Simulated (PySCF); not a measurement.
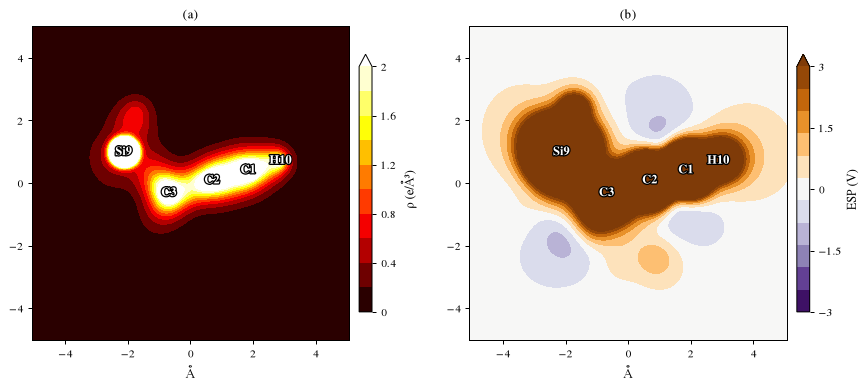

Figure 1: C7H11NSi (SMILES C#C[C@]1(N2CC2)CC[SiH2]1). (a) total electron density; (b) molecular electrostatic potential on the plane of atoms C2, C3 and Si9.

Geometry: GFN2-xTB.

Computed with PBE0/pcSseg-1, SCF density, gas phase, non-relativistic (PySCF 2.14.0).

```yaml
atoms:
  - { symbol: C, position_ang: [0.7524, -2.5304, -1.0186] }
  - { symbol: C, position_ang: [0.5286, -1.4032, -0.6741] }
  - { symbol: C, position_ang: [0.2495, -0.0668, -0.2237] }
  - { symbol: N, position_ang: [-0.6643, 0.0350, 0.9022] }
  - { symbol: C, position_ang: [-0.6999, -0.9923, 1.9033] }
  - { symbol: C, position_ang: [-1.8303, -0.8089, 0.9653] }
  - { symbol: C, position_ang: [-0.2426, 0.8867, -1.3400] }
  - { symbol: C, position_ang: [0.5212, 2.1644, -0.9492] }
  - { symbol: Si, position_ang: [1.6755, 1.1759, 0.2049] }
  - { symbol: H, position_ang: [0.9673, -3.5051, -1.3436] }
  - { symbol: H, position_ang: [-0.7901, -0.6405, 2.9229] }
  - { symbol: H, position_ang: [-0.0734, -1.8695, 1.7775] }
  - { symbol: H, position_ang: [-1.9734, -1.5574, 0.1923] }
  - { symbol: H, position_ang: [-2.7369, -0.3256, 1.3057] }
  - { symbol: H, position_ang: [-1.3272, 0.9956, -1.3399] }
  - { symbol: H, position_ang: [0.0712, 0.5166, -2.3157] }
  - { symbol: H, position_ang: [0.9593, 2.6885, -1.7952] }
  - { symbol: H, position_ang: [-0.1213, 2.8666, -0.4231] }
  - { symbol: H, position_ang: [1.7485, 1.5387, 1.6141] }
  - { symbol: H, position_ang: [2.9807, 0.8423, -0.3683] }
```

### What do the fields say about this system?

- The section cuts through C, Si and H sites.
- C–C (1.20 Å): ρ is about 2.7 e/Å³ halfway.
- C–H (1.05 Å): the density is about 2.1 e/Å³ at the midpoint.
- Outside the dense part of the molecule the potential is most negative (−1.0 V) near N4, which lies off the plane.

The PBE0/pcSseg-1 NMR shielding run behind this (20 atoms in its input) took 94 s of wall time on one thread of Arm Neoverse N1, with a peak memory of 1 GiB. The host was shared with other jobs, which can slow a run.
